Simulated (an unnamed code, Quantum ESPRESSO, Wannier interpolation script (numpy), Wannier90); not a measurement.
# free-standing square Co monolayer, spacing 2.65 A: intrinsic Hall effects, part 2 of 3

Aim: the intrinsic anomalous Hall and Nernst conductivities of free-standing square Co monolayer, spacing 2.65 A, and how far they are converged.

Quantum ESPRESSO and Wannier90; PBE, plane waves, spinors with spin–orbit coupling; Wannier interpolation.

So far. Step 2 (The state with spin–orbit coupling): The run ends ferromagnetic, in the typed pattern. Step 6 (A variant): The subspace is picked from the outer window, which must hold at least as many states as functions at every k-point. Its top has to go up.

## Step 7: Wannier90

Level of this step: PBE plane-wave DFT on spinors with spin-orbit coupling, PseudoDojo norm-conserving fully relativistic potentials; Wannier functions (Wannier90).

The subspace is chosen for smoothness across the zone with the frozen states kept; with no localisation steps the functions are the projections of the trial orbitals on that subspace.

Contents of w.win:

```
num_wann = 18
num_bands = 81
exclude_bands = 1-8
dis_win_max = 25.93
dis_froz_max = 1.2
dis_num_iter = 40
dis_conv_tol = 1e-7
dis_mix_ratio = 0.8
num_iter = 0
conv_tol = 1e-6
conv_window = 4
num_print_cycles = 50
guiding_centres = true
spinors = true
spn_formatted = true
write_u_matrices = true
begin projections
f=0.000000,0.000000,0.500000:s;p;d
end projections
begin unit_cell_cart
ang
 2.65000000 0.00000000 0.00000000
 0.00000000 2.65000000 0.00000000
 0.00000000 0.00000000 14.00000000
end unit_cell_cart
begin atoms_frac
Co 0.00000000 0.00000000 0.50000000
end atoms_frac
mp_grid = 5 5 1
begin kpoints
 0.0000000000 0.0000000000 0.0000000000
 0.0000000000 0.2000000000 0.0000000000
 0.0000000000 0.4000000000 0.0000000000
 ... (the rest of the uniform mesh)
end kpoints
```

On the command line:

```console
$ OMP_NUM_THREADS=1 mpirun -n 4 wannier90.x w > wannier90.out
```

Log:

```text
[excerpt: banners, tables of k-points and intermediate centres left out]
                                    SYSTEM
                                    ------
                              Lattice Vectors (Ang)
                    a_1     2.650000   0.000000   0.000000
                    a_2     0.000000   2.650000   0.000000
                    a_3     0.000000   0.000000  14.000000
                   Unit Cell Volume:      98.31500  (Ang^3)
                        Reciprocal-Space Vectors (Ang^-1)
                    b_1     2.371013   0.000000   0.000000
                    b_2     0.000000   2.371013   0.000000
                    b_3     0.000000   0.000000   0.448799
 *----------------------------------------------------------------------------*
 |   Site       Fractional Coordinate          Cartesian Coordinate (Ang)     |
 +----------------------------------------------------------------------------+
 | co   1   0.00000   0.00000   0.50000   |    0.00000   0.00000   7.00000    |
 *----------------------------------------------------------------------------*
                                ------------
                                K-POINT GRID
                                ------------
[... cut ...]
 Final State
  WF centre and spread    1  (  0.000000,  0.000000,  7.000000 )     1.88615508
  WF centre and spread    2  ( -0.000000, -0.000000,  7.000000 )     1.93048393
  WF centre and spread    3  ( -0.000000, -0.000000,  7.000000 )     2.66529074
  WF centre and spread    4  (  0.000000, -0.000000,  7.000000 )     2.77859005
  WF centre and spread    5  (  0.000000, -0.000000,  7.000000 )     2.17833734
  WF centre and spread    6  ( -0.000000,  0.000000,  7.000000 )     2.23488760
  WF centre and spread    7  (  0.000000,  0.000000,  7.000000 )     2.17833734
  WF centre and spread    8  (  0.000000,  0.000000,  7.000000 )     2.23488760
  WF centre and spread    9  (  0.000000,  0.000000,  7.000000 )     0.51544907
  WF centre and spread   10  ( -0.000000,  0.000000,  7.000000 )     0.60056355
  WF centre and spread   11  ( -0.000000,  0.000000,  7.000000 )     0.49736495
  WF centre and spread   12  (  0.000000, -0.000000,  7.000000 )     0.56233063
  WF centre and spread   13  (  0.000000, -0.000000,  7.000000 )     0.49736495
  WF centre and spread   14  (  0.000000,  0.000000,  7.000000 )     0.56233063
  WF centre and spread   15  (  0.000000, -0.000000,  7.000000 )     0.51988140
  WF centre and spread   16  (  0.000000, -0.000000,  7.000000 )     0.53524616
  WF centre and spread   17  (  0.000000, -0.000000,  7.000000 )     0.49959074
  WF centre and spread   18  (  0.000000,  0.000000,  7.000000 )     0.56305403
  Sum of centres and spreads (  0.000000, -0.000000,126.000000 )    23.44014579
         Spreads (Ang^2)       Omega I      =    14.459267865
        ================       Omega D      =     0.000044350
                               Omega OD     =     8.980833578
    Final Spread (Ang^2)       Omega Total  =    23.440145793
 Writing checkpoint file w.chk... done
 *---------------------------------------------------------------------------*
 |                               PLOTTING                                    |
 *---------------------------------------------------------------------------*
 *===========================================================================*
 *===========================================================================*
 All done: wannier90 exiting
```

The job ended (4 MPI ranks of AMD EPYC 9B14 (Zen 4), shared host).

Wannier90's subspace iteration was stopped at its cap, which is common practice; the check of the interpolation is the first test of the model.

This step gave:

* gauge-invariant spread: 14.46 Å²
* diagonal spread: 4.44e-5 Å²
* off-diagonal spread: 8.981 Å²
* total spread: 23.44 Å²

## Step 8: Check of the interpolation

Before any sum the model is held against the path.

Contents of w.win:

```
(the same file with)
geninterp = true
```

On the command line:

```console
$ OMP_NUM_THREADS=1 postw90.x w > geninterp.out
```

Log:

```text
[excerpt: banners, tables of k-points and intermediate centres left out]
                                    SYSTEM
                                    ------
                              Lattice Vectors (Ang)
                    a_1     2.650000   0.000000   0.000000
                    a_2     0.000000   2.650000   0.000000
                    a_3     0.000000   0.000000  14.000000
                   Unit Cell Volume:      98.31500  (Ang^3)
                        Reciprocal-Space Vectors (Ang^-1)
                    b_1     2.371013   0.000000   0.000000
                    b_2     0.000000   2.371013   0.000000
                    b_3     0.000000   0.000000   0.448799
 *----------------------------------------------------------------------------*
 |   Site       Fractional Coordinate          Cartesian Coordinate (Ang)     |
 +----------------------------------------------------------------------------+
 | co   1   0.00000   0.00000   0.50000   |    0.00000   0.00000   7.00000    |
 *----------------------------------------------------------------------------*
 *-------------------------------- POSTW90 -----------------------------------*
 |  Number of Wannier Functions               :                18             |
 |  Number of electrons per state             :                 1             |
 |  Scissor shift applied to conduction bands :             0.000             |
 |  Number of valence bands                   :       not defined             |
 |  Fermi energy (eV)                         :             0.000             |
 |  Output verbosity (1=low, 5=high)          :                 1             |
 |  Timing Level (1=low, 5=high)              :                 1             |
 |  Optimisation (0=memory, 3=speed)          :                 3             |
[... cut ...]
 *----------------------------------------------------------------------------*
 *----------------------------------------------------------------------------*
 *------------------------Generic Band Interpolation--------------------------*
 |  Compute Properties at given k-points      :                 T             |
 |  Calculate band gradients                  :                 F             |
 |  Write data into a single file             :                 T             |
 *----------------------------------------------------------------------------*
 *---------------------------------- K-MESH ----------------------------------*
 +----------------------------------------------------------------------------+
 |                    Distance to Nearest-Neighbour Shells                    |
 |                    ------------------------------------                    |
 |          Shell             Distance (Ang^-1)          Multiplicity         |
 |          -----             -----------------          ------------         |
 +----------------------------------------------------------------------------+
 | The b-vectors are chosen automatically                                     |
 | The following shells are used:                       1,  2                 |
 +----------------------------------------------------------------------------+
 |                        Shell   # Nearest-Neighbours                        |
 |                        -----   --------------------                        |
 |                          1               2                                 |
 |                          2               4                                 |
 +----------------------------------------------------------------------------+
 | Completeness relation is fully satisfied [Eq. (B1), PRB 56, 12847 (1997)]  |
 +----------------------------------------------------------------------------+
 |                  b_k Vectors (Ang^-1) and Weights (Ang^2)                  |
 |                  ----------------------------------------                  |
 |            No.         b_k(x)      b_k(y)      b_k(z)        w_b           |
 |            ---        --------------------------------     --------        |
 +----------------------------------------------------------------------------+
 |                           b_k Directions (Ang^-1)                          |
 |                           -----------------------                          |
 |            No.           x           y           z                         |
 |            ---        --------------------------------                     |
 +----------------------------------------------------------------------------+
 Reading restart information from file w.chk :
 written on   at 00:58:33 ... done
 *---------------------------------------------------------------------------*
 |                      Generic Band Interpolation routines                  |
 *---------------------------------------------------------------------------*
 |                                All done.                                  |
 *---------------------------------------------------------------------------*
 All done: postw90 exiting
```

Wannier model against the run's bands. Electronic bands along the path, in eV, zero at the Fermi level; # counts the bands kept:

```tsv
point	#6	#7	#8	#9	#10	#11	#12	#13
Γ	-1.74	-1.68	-1.52	-0.32	0.24	0.32	0.89	1.01
X	-1.60	-1.09	0.30	0.38	0.46	1.68	1.75	2.67
M	-0.76	-0.70	-0.61	0.57	1.17	6.55	6.60	6.67
Γ	-1.74	-1.68	-1.52	-0.32	0.24	0.32	0.89	1.01
```

The same for DFT:

```tsv
point	#6	#7	#8	#9	#10	#11	#12	#13
Γ	-1.74	-1.68	-1.52	-0.32	0.24	0.32	0.89	1.01
X	-1.57	-1.11	0.31	0.38	0.46	1.07	1.16	2.73
M	-0.75	-0.70	-0.61	0.60	1.17	5.65	5.73	5.77
Γ	-1.74	-1.68	-1.52	-0.32	0.24	0.32	0.89	1.01
```

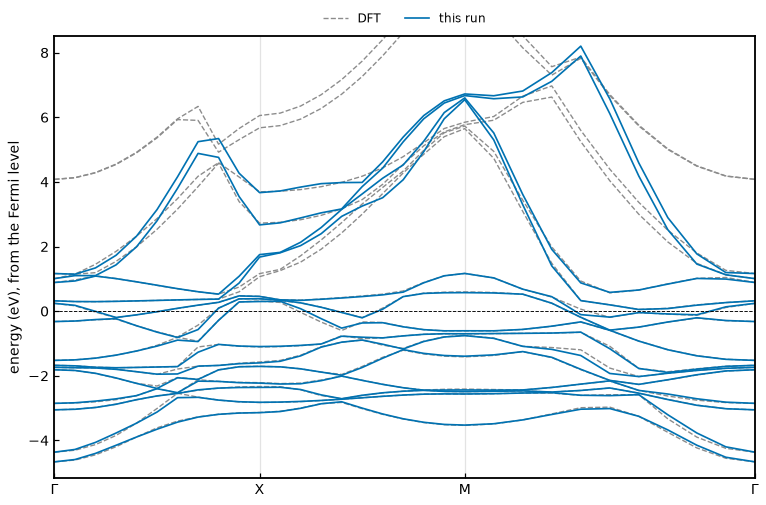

Electronic bands along the path; dashed: DFT.

This step gave:

- miss along the path near the Fermi energy, r.m.s.: 0.07 eV
- miss along the path near the Fermi energy, largest: 0.6072 eV

## Step 9: Hall conductivity by postw90

postw90 sums the same curvature point by point at zero temperature, here on a coarse mesh as a check of size and sign.

Contents of w.win:

```
(the same file with)
berry = true
berry_task = ahc
berry_kmesh = 60 60 1
berry_curv_adpt_kmesh = 3
berry_curv_adpt_kmesh_thresh = 100
fermi_energy_min = -2.7971
fermi_energy_max = -0.7971
fermi_energy_step = 0.1
```

On the command line:

```console
$ OMP_NUM_THREADS=1 mpirun -n 4 postw90.x w > ahc.out
```

Log:

```text
[excerpt: banners, tables of k-points and intermediate centres left out]
                                    SYSTEM
                                    ------
                              Lattice Vectors (Ang)
                    a_1     2.650000   0.000000   0.000000
                    a_2     0.000000   2.650000   0.000000
                    a_3     0.000000   0.000000  14.000000
                   Unit Cell Volume:      98.31500  (Ang^3)
                        Reciprocal-Space Vectors (Ang^-1)
                    b_1     2.371013   0.000000   0.000000
                    b_2     0.000000   2.371013   0.000000
                    b_3     0.000000   0.000000   0.448799
 *----------------------------------------------------------------------------*
 |   Site       Fractional Coordinate          Cartesian Coordinate (Ang)     |
 +----------------------------------------------------------------------------+
 | co   1   0.00000   0.00000   0.50000   |    0.00000   0.00000   7.00000    |
 *----------------------------------------------------------------------------*
 *-------------------------------- POSTW90 -----------------------------------*
 |  Number of Wannier Functions               :                18             |
 |  Number of electrons per state             :                 1             |
 |  Scissor shift applied to conduction bands :             0.000             |
 |  Number of valence bands                   :       not defined             |
 |  Fermi energy     :      21 steps from   -2.797 to   -0.797 eV             |
 |  Output verbosity (1=low, 5=high)          :                 1             |
 |  Timing Level (1=low, 5=high)              :                 1             |
 |  Optimisation (0=memory, 3=speed)          :                 3             |
[... cut ...]
 ==========    -0.0000    -0.0000    22.5134
 Fermi energy (ev):   -1.7971
  Points triggering refinement:    0( 0.00%)
 AHC (S/cm)       x          y          z
 ==========    -0.0000     0.0000    52.3253
 Fermi energy (ev):   -1.6971
  Points triggering refinement:    0( 0.00%)
 AHC (S/cm)       x          y          z
 ==========    -0.0000     0.0000    94.0625
 Fermi energy (ev):   -1.5971
  Points triggering refinement:    0( 0.00%)
 AHC (S/cm)       x          y          z
 ==========    -0.0000     0.0000   165.6573
 Fermi energy (ev):   -1.4971
  Points triggering refinement:   16( 0.44%)
 AHC (S/cm)       x          y          z
 ==========    -0.0000     0.0000  -169.9519
 Fermi energy (ev):   -1.3971
  Points triggering refinement:    8( 0.22%)
 AHC (S/cm)       x          y          z
 ==========    -0.0000     0.0000   111.1702
 Fermi energy (ev):   -1.2971
  Points triggering refinement:   12( 0.33%)
 AHC (S/cm)       x          y          z
 ==========    -0.0000     0.0000   469.5716
 Fermi energy (ev):   -1.1971
  Points triggering refinement:    0( 0.00%)
 AHC (S/cm)       x          y          z
 ==========    -0.0000     0.0000   112.6639
 Fermi energy (ev):   -1.0971
  Points triggering refinement:    0( 0.00%)
 AHC (S/cm)       x          y          z
 ==========    -0.0000    -0.0000    97.4875
 Fermi energy (ev):   -0.9971
  Points triggering refinement:    0( 0.00%)
 AHC (S/cm)       x          y          z
 ==========    -0.0000    -0.0000    51.5557
 Fermi energy (ev):   -0.8971
  Points triggering refinement:    0( 0.00%)
 AHC (S/cm)       x          y          z
 ==========    -0.0000    -0.0000    41.0052
 Fermi energy (ev):   -0.7971
  Points triggering refinement:    0( 0.00%)
 AHC (S/cm)       x          y          z
 ==========    -0.0000    -0.0000    35.6922
 All done: postw90 exiting
```

[end of part 2 of 3]

[Logs and program files are shortened in this print: banners, set-up blocks, solver, clock and traceback lines can be left out without a mark of their own.]

[Logs are printed without paths, hosts, clocks, repeated set-up lines and the standing remarks that a program may print on its own settings, such as how far it seeks lower states.]

[Hosts, paths, dates, database ids (printed as entryN), source tags and the programs' standing remarks are cut or masked in the printed files.]

[Where a cell is said to come from a database of computed structures, the database is the Materials Project.]

[Lattice constants of own cells that a recipe calls measured were typed without a cited source.]

[This study's Quantum ESPRESSO runs used version 7.5.]
